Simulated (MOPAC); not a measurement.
**Run report: WN3H5O, frequency calculation (part 1 of 3)**

System: WN3H5O, SMILES [NH]=[W](=[NH])([NH2])[OH].
Method: PM6-D3, closed shell, dispersion D3 (MOPAC 23.2.5).

The geometry was optimised with PM6-D3.

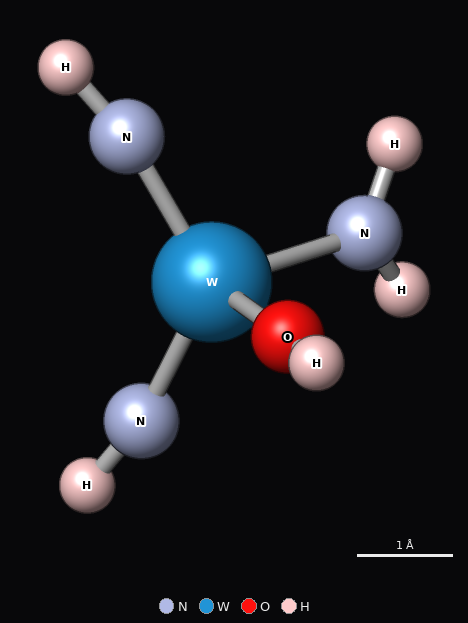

*The structure as given in the input (ball-and-stick view, seen at a tilt). Sticks mark near contacts.*

Bond lengths as drawn: H–N 0.98 to 1.00 Å, H–O 0.88 Å, N–W 1.81 to 2.04 Å and O–W 1.92 Å.

### The input (run.mop)
```
SINGLET FORCE THERMO PM6-D3 AUX(PRECISION=9) THREADS=1
H5N3OW

N -1.429249 1 0.462257 1 -1.267629 1
W 0.037600 1 0.126206 1 -0.263205 1
N 1.324041 1 -1.069610 1 -0.697430 1
N -0.634457 1 -0.389032 1 1.598185 1
O 0.911742 1 1.807496 1 0.032630 1
H -2.139000 1 0.507514 1 -1.936767 1
H 1.906016 1 -1.743072 1 -1.099053 1
H -0.161162 1 -1.028202 1 2.200263 1
H -1.571351 1 -0.243853 1 1.908319 1
H 1.326845 1 2.578334 1 0.099081 1
```

Run on 1 thread of Intel Xeon (Emerald Rapids), 16 GiB of memory available, shared host.

Launched with:
```bash
mopac run.mop
```

### What the program printed
```
MOPAC v23.2.5
PM6-D3 CALCULATION RESULTS

 *  PM6-D3     - CORRECT DISPERSION USING D3 METHOD
 *  SINGLET    - SPIN STATE DEFINED AS A SINGLET
 *  FORCE      - FORCE CALCULATION SPECIFIED
 *  THREADS=1  - MULTI-THREADING NOT USED
 *  AUX        - OUTPUT AUXILIARY INFORMATION
 *  THERMO     - THERMODYNAMIC QUANTITIES TO BE CALCULATED
SINGLET FORCE THERMO PM6-D3 AUX(PRECISION=9) THREADS=1
 H5N3OW

   ATOM   CHEMICAL          X               Y               Z
  NUMBER   SYMBOL      (ANGSTROMS)     (ANGSTROMS)     (ANGSTROMS)

     1       N         -1.42924900  *   0.46225700  *  -1.26762900  *
     2       W          0.03760000  *   0.12620600  *  -0.26320500  *
     3       N          1.32404100  *  -1.06961000  *  -0.69743000  *
     4       N         -0.63445700  *  -0.38903200  *   1.59818500  *
     5       O          0.91174200  *   1.80749600  *   0.03263000  *
     6       H         -2.13900000  *   0.50751400  *  -1.93676700  *
     7       H          1.90601600  *  -1.74307200  *  -1.09905300  *
     8       H         -0.16116200  *  -1.02820200  *   2.20026300  *
     9       H         -1.57135100  *  -0.24385300  *   1.90831900  *
    10       H          1.32684500  *   2.57833400  *   0.09908100  *

          CARTESIAN COORDINATES

    NO.       ATOM           X           Y           Z

     1         N         -1.4292      0.4623     -1.2676
     2         W          0.0376      0.1262     -0.2632
     3         N          1.3240     -1.0696     -0.6974
     4         N         -0.6345     -0.3890      1.5982
     5         O          0.9117      1.8075      0.0326
     6         H         -2.1390      0.5075     -1.9368
     7         H          1.9060     -1.7431     -1.0991
     8         H         -0.1612     -1.0282      2.2003
     9         H         -1.5714     -0.2439      1.9083
    10         H          1.3268      2.5783      0.0991

           Empirical Formula: H5 N3 O W  =    10 atoms

      MOLECULAR POINT GROUP   :   Cs

 SINGLET STATE CALCULATION

      RHF CALCULATION, NO. OF DOUBLY OCCUPIED LEVELS = 16

          HEAT OF FORMATION =     -41.496008 KCALS/MOLE

          CARTESIAN COORDINATE DERIVATIVES

   NUMBER  ATOM         X            Y            Z

     1       N     -0.000413     0.002866     0.001565
     2       W     -0.003024    -0.000157     0.000645
     3       N     -0.001960     0.000293    -0.002052
     4       N      0.000415    -0.001162     0.000138
     5       O     -0.000290    -0.002081    -0.001835
     6       H      0.002559    -0.000586     0.001751
     7       H      0.000010    -0.000458    -0.000494
     8       H      0.001689    -0.000471     0.000449
     9       H      0.001546     0.001124    -0.002470
    10       H     -0.000531     0.000633     0.002304

 DIPOLE           X         Y         Z       TOTAL
 POINT-CHG.    -0.300     0.570    -1.495     1.628
 HYBRID         0.564    -1.072     0.621     1.361
 SUM            0.264    -0.502    -0.874     1.042

          GRADIENT NORM =   0.00820

          MOLECULAR WEIGHT =  246.91

          ROTATIONAL CONSTANTS IN CM(-1)

          A =    0.10550185   B =    0.10388924   C =    0.09852731

           PRINCIPAL MOMENTS OF INERTIA IN UNITS OF 10**(-40)*GRAM-CM**2

          A =      265.3295   B =      269.4480   C =      284.1116

          ORIENTATION OF MOLECULE IN FORCE CALCULATION

    NO.       ATOM         X         Y         Z

     1          N      -1.8375    0.0537    0.0032
     2          W      -0.0283    0.0537    0.0032
     3          N       0.9958    1.5452    0.0032
     4          N       0.5559   -1.0558   -1.6123
     5          O       0.5324   -1.0114    1.4964
     6          H      -2.7928    0.2559    0.0090
     7          H       1.3697    2.4473    0.0090
     8          H       1.3926   -0.8849   -2.1278
     9          H      -0.0584   -1.6488   -2.1280
    10          H       0.7627   -1.4488    2.2221

    FIRST DERIVATIVES WILL BE USED IN THE CALCULATION OF SECOND DERIVATIVES

          ESTIMATED TIME TO COMPLETE CALCULATION =        0.47 SECONDS

    FOR POINT-GROUP Cs   THERE ARE   2 UNIQUE SYMMETRY FUNCTIONS.

 STEP:   1 TIME =     0.00 SECS, INTEGRAL =      0.00 TIME LEFT: 172799.99
 STEP:   2 TIME =     0.01 SECS, INTEGRAL =      0.01 TIME LEFT: 172799.98
 STEP:   3 TIME =     0.00 SECS, INTEGRAL =      0.01 TIME LEFT: 172799.98
 STEP:   4 TIME =     0.01 SECS, INTEGRAL =      0.02 TIME LEFT: 172799.98
 STEP:   5 TIME =     0.01 SECS, INTEGRAL =      0.02 TIME LEFT: 172799.97
 STEP:   6 TIME =     0.00 SECS, INTEGRAL =      0.02 TIME LEFT: 172799.97
 STEP:   7                       INTEGRAL =      0.02 TIME LEFT: 172799.97
 STEP:   8                       INTEGRAL =      0.02 TIME LEFT: 172799.97
 STEP:   9                       INTEGRAL =      0.02 TIME LEFT: 172799.97
 STEP:  10 TIME =     0.01 SECS, INTEGRAL =      0.03 TIME LEFT: 172799.96
 STEP:  11 TIME =     0.00 SECS, INTEGRAL =      0.03 TIME LEFT: 172799.96
 STEP:  12 TIME =     0.01 SECS, INTEGRAL =      0.04 TIME LEFT: 172799.95
 STEP:  13 TIME =     0.01 SECS, INTEGRAL =      0.05 TIME LEFT: 172799.95
 STEP:  14 TIME =     0.00 SECS, INTEGRAL =      0.05 TIME LEFT: 172799.95
 STEP:  15 TIME =     0.01 SECS, INTEGRAL =      0.05 TIME LEFT: 172799.94
 STEP:  16 TIME =     0.00 SECS, INTEGRAL =      0.05 TIME LEFT: 172799.94
 STEP:  17 TIME =     0.01 SECS, INTEGRAL =      0.06 TIME LEFT: 172799.93
 STEP:  18 TIME =     0.00 SECS, INTEGRAL =      0.06 TIME LEFT: 172799.93
 STEP:  19                       INTEGRAL =      0.06 TIME LEFT: 172799.93
 STEP:  20                       INTEGRAL =      0.06 TIME LEFT: 172799.93
 STEP:  21                       INTEGRAL =      0.06 TIME LEFT: 172799.93
 STEP:  22 TIME =     0.00 SECS, INTEGRAL =      0.06 TIME LEFT: 172799.93
 STEP:  23 TIME =     0.01 SECS, INTEGRAL =      0.07 TIME LEFT: 172799.92
 STEP:  24 TIME =     0.00 SECS, INTEGRAL =      0.07 TIME LEFT: 172799.92
 STEP:  25                       INTEGRAL =      0.07 TIME LEFT: 172799.92
 STEP:  26                       INTEGRAL =      0.07 TIME LEFT: 172799.92
 STEP:  27                       INTEGRAL =      0.07 TIME LEFT: 172799.92
 STEP:  28 TIME =     0.01 SECS, INTEGRAL =      0.08 TIME LEFT: 172799.91
 STEP:  29 TIME =     0.00 SECS, INTEGRAL =      0.08 TIME LEFT: 172799.91
 STEP:  30 TIME =     0.01 SECS, INTEGRAL =      0.09 TIME LEFT: 172799.91

(To convert to Hartree/Bohr^2, multiply by (10^(-21) x N x a0^2)/(4.184 x 627.51) =  0.0642)

           FORCE MATRIX IN MILLIDYNES/ANGSTROM

                  N  1       W  2       N  3       N  4       O  5       H  6
 ------------------------------------------------------------------------------
     N    1  10.346444
     W    2   5.661834  14.108867
     N    3   0.554339   5.660521  10.346444
     N    4   0.346793   2.703419   0.346731   9.234932
     O    5   0.394088   3.324750   0.394101   0.376031   6.557162
     H    6   4.320213   0.477756   0.072307   0.098270   0.046024   4.646814
     H    7   0.072273   0.477468   4.320343   0.098471   0.046032   0.032217
     H    8   0.029740   0.499988   0.090888   4.108662   0.029471   0.022711
     H    9   0.091018   0.499908   0.029762   4.108661   0.029458   0.024328
     H   10   0.044816   0.811111   0.044815   0.048981   2.876692   0.032577

                  H  7       H  8       H  9       H 10
 ------------------------------------------------------
     H    7   4.646814
     H    8   0.024312   4.636611
     H    9   0.022483   0.675453   4.636611
     H   10   0.032494   0.017422   0.017098   3.589470

          HEAT OF FORMATION =     -41.496008 KCALS/MOLE

          ZERO POINT ENERGY      36.726 KCAL/MOL

           NORMAL COORDINATE ANALYSIS (Total motion = 1 Angstrom)

   Root No.       1         2         3         4         5         6         7         8

                 1 A'      1 A"      2 A"      2 A'      3 A'      3 A"      4 A"      4 A'

                 201.4     234.7     242.2     262.9     297.2     438.0     477.8     490.8

   x  N    1    0.0098   -0.0162    0.0012   -0.0012    0.0113    0.0040    0.0078   -0.0012
   y  N    1   -0.0196    0.0782   -0.0011   -0.0136    0.1586   -0.0110    0.0062    0.0053
   z  N    1    0.0059    0.0009   -0.0941    0.1160    0.0150    0.0200   -0.0024   -0.0034
   x  W    2    0.0093   -0.0190   -0.0004   -0.0010    0.0097    0.0003    0.0009    0.0009
   y  W    2   -0.0177   -0.0100   -0.0002    0.0019   -0.0183    0.0002    0.0005   -0.0018
   z  W    2   -0.0022   -0.0000   -0.0000   -0.0225   -0.0028    0.0000    0.0000   -0.0016
   x  N    3    0.0106    0.0553   -0.0003    0.0117   -0.1372   -0.0067    0.0095   -0.0037
   y  N    3   -0.0191   -0.0576    0.0015   -0.0068    0.0804    0.0096    0.0030    0.0040
   z  N    3    0.0058   -0.0009    0.0941    0.1161    0.0149   -0.0200    0.0024   -0.0033
   x  N    4   -0.0614    0.0799   -0.0737    0.0179    0.0117   -0.0046   -0.0012   -0.0349
   y  N    4    0.1168    0.0421   -0.0388   -0.0341   -0.0221   -0.0024   -0.0006    0.0662
   z  N    4   -0.1171    0.0001   -0.0001    0.0206   -0.0104   -0.0000    0.0000    0.0059
   x  O    5   -0.0598    0.0874    0.0757   -0.0182    0.0025   -0.0019   -0.0503    0.0126
   y  O    5    0.1135    0.0460    0.0398    0.0346   -0.0049   -0.0010   -0.0265   -0.0239
   z  O    5    0.1211    0.0001    0.0001    0.0083    0.0133   -0.0000   -0.0001    0.0011
   x  H    6    0.0121   -0.0201   -0.0025   -0.0009    0.0303    0.0067   -0.0116    0.0043
   y  H    6   -0.0084    0.0558   -0.0188   -0.0123    0.2436    0.0046   -0.0966    0.0324
   z  H    6    0.0031    0.0163   -0.0904    0.1603    0.0317    0.0140    0.0647   -0.0708
   x  H    7    0.0001    0.0347   -0.0171    0.0104   -0.2181    0.0076   -0.0861   -0.0291
   y  H    7   -0.0148   -0.0481    0.0085   -0.0065    0.1128    0.0030    0.0451    0.0148
   z  H    7    0.0030   -0.0162    0.0904    0.1603    0.0315   -0.0140   -0.0648   -0.0708
   x  H    8   -0.0556    0.1201   -0.0406    0.0521   -0.0095    0.2104    0.0323    0.1243
   y  H    8    0.1080    0.0982   -0.1646   -0.0997    0.0161   -0.2187   -0.0415   -0.2278
   z  H    8   -0.1077    0.0799    0.0149    0.0537   -0.0342    0.2722    0.0406    0.1754
   x  H    9   -0.0576    0.1490   -0.1587    0.0526   -0.0078   -0.0608   -0.0159    0.1173
   y  H    9    0.1069    0.0437    0.0596   -0.0994    0.0170    0.2975    0.0501   -0.2315
   z  H    9   -0.1077   -0.0797   -0.0151    0.0537   -0.0343   -0.2720   -0.0406    0.1754
   x  H   10   -0.0801    0.1394    0.1040   -0.0386   -0.0123   -0.0868    0.4898   -0.0344
   y  H   10    0.1520    0.0733    0.0547    0.0731    0.0232   -0.0457    0.2580    0.0652
   z  H   10    0.1481    0.0001    0.0001    0.0340    0.0366   -0.0001    0.0006    0.0679

   Root No.       9        10        11        12        13        14        15        16

                 5 A'      6 A'      5 A"      7 A'      6 A"      8 A'      9 A'      7 A"

                 622.2     652.1     654.6     691.5     722.1     742.0     782.7     801.0

   x  N    1    0.0020   -0.0039   -0.0253    0.0203   -0.0019    0.0170   -0.0263    0.0339
   y  N    1   -0.0052    0.0024   -0.0280   -0.0032   -0.0108    0.0254   -0.0314    0.0048
   z  N    1    0.0055   -0.0010    0.0095    0.0040   -0.0258   -0.0275   -0.0292    0.0102
   x  W    2   -0.0021    0.0022    0.0023   -0.0095    0.0015   -0.0001   -0.0002   -0.0022
   y  W    2    0.0041   -0.0042    0.0012    0.0181    0.0008    0.0003    0.0005   -0.0011
   z  W    2    0.0016   -0.0182    0.0000   -0.0098    0.0000    0.0011    0.0007   -0.0000
   x  N    3    0.0032    0.0001   -0.0374   -0.0089   -0.0101   -0.0305    0.0409    0.0231
   y  N    3   -0.0046    0.0047   -0.0051   -0.0185    0.0045    0.0004    0.0040    0.0253
   z  N    3    0.0055   -0.0009   -0.0096    0.0039    0.0258   -0.0275   -0.0291   -0.0101
   x  N    4    0.0138   -0.0364   -0.0021    0.0275   -0.0240   -0.0025   -0.0003   -0.0404
   y  N    4   -0.0262    0.0689   -0.0011   -0.0521   -0.0127    0.0048    0.0005   -0.0213
   z  N    4   -0.0241    0.1543   -0.0000   -0.0830   -0.0000   -0.0063    0.0004   -0.0000
   x  O    5    0.0246    0.0245   -0.0010    0.0599   -0.0004    0.0026    0.0046    0.0003
   y  O    5   -0.0467   -0.0467   -0.0005   -0.1140   -0.0002   -0.0050   -0.0087    0.0002
   z  O    5   -0.0128    0.0627   -0.0000    0.1874    0.0000    0.0017    0.0048    0.0000
   x  H    6   -0.0001   -0.0112    0.0403    0.0203    0.0193   -0.0342    0.0375    0.0172
   y  H    6   -0.0106   -0.0334    0.3059    0.0044    0.0876   -0.2425    0.2840   -0.0763
   z  H    6   -0.0636    0.0163   -0.1444   -0.0214    0.2435    0.2667    0.2726   -0.1738
   x  H    7    0.0089    0.0338    0.2748   -0.0152    0.0836    0.2189   -0.2559   -0.0535
   y  H    7   -0.0059   -0.0097   -0.1399   -0.0142   -0.0334   -0.1093    0.1294    0.0571
   z  H    7   -0.0636    0.0164    0.1447   -0.0216   -0.2434    0.2670    0.2722    0.1738
   x  H    8   -0.0274   -0.1288    0.0087    0.0474    0.0181    0.0242    0.0068    0.0151
   y  H    8    0.0510    0.2394    0.0277   -0.0928    0.1523   -0.0438   -0.0122    0.2005
   z  H    8   -0.0647    0.0391    0.0245   -0.0582    0.1068    0.0233    0.0077    0.1403
   x  H    9   -0.0265   -0.1244    0.0278    0.0498    0.1361    0.0224    0.0062    0.1742
   y  H    9    0.0515    0.2416   -0.0084   -0.0916   -0.0711   -0.0447   -0.0125   -0.1008
   z  H    9   -0.0647    0.0391   -0.0244   -0.0582   -0.1066    0.0233    0.0077   -0.1401
   x  H   10   -0.2181   -0.0060    0.1404    0.1432   -0.0193   -0.0252   -0.0216    0.0076
   y  H   10    0.4134    0.0114    0.0740   -0.2717   -0.0102    0.0478    0.0409    0.0040
   z  H   10    0.3507    0.0892    0.0002    0.0203   -0.0000    0.0413    0.0443    0.0000

   Root No.      17        18        19        20        21        22        23        24

                 8 A"     10 A'     11 A'     12 A'      9 A"     13 A'     14 A'     10 A"

                 896.6     905.2    1590.8    2508.3    2832.5    2873.2    2884.6    2885.4
```

Time and hardware: the MOPAC run behind this (10 atoms in its input) took 0.14 s of wall time on one thread of Intel Xeon Platinum 8559C (Emerald Rapids). The machine was shared with other jobs, which can slow a run.
